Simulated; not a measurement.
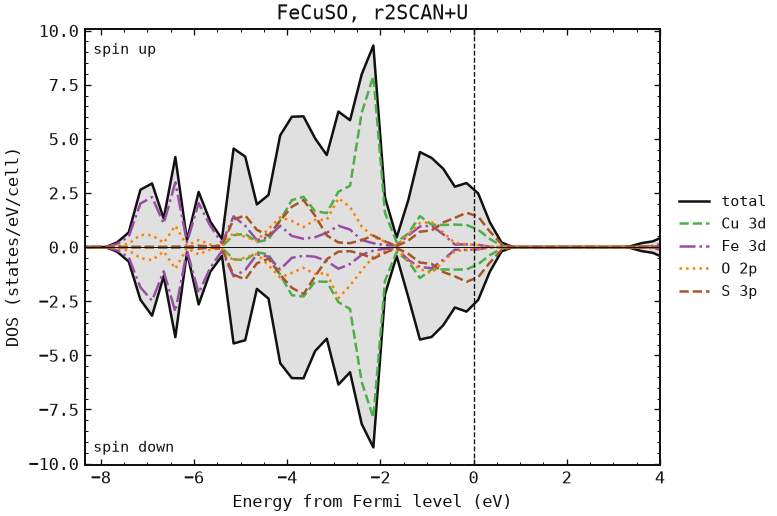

Density of states. Energies are counted from the Fermi level. The partial curves are projected on Löwdin-orthogonalised atomic shells. Spin-down states are drawn negative.

Calculation on FeCuSO, space group P1 (No. 1), 8 atoms in the cell.

Level of theory: DFT with r2SCAN, PAW plane waves, Ueff = 5.37 eV on Fe d; Ueff = 2.08 eV on O p, spin-polarised, 5×5×2 k mesh.

Question: Metal or insulator, and how many states lie at the Fermi level?

Answer: It is a metal. The density of states at the Fermi level is about 5.4 per eV and cell (mean within 0.25 eV), or 0.68 per atom.

Question: What carries the states at the Fermi level?

Answer: By projected weight, the states within 0.3 eV of the Fermi level are S 3p (55 %) and Cu 3d (35 %).

The run behind this (8 atoms in its input) took 3.6 min (wall time) on one thread (processor not recorded). The program was a development build.
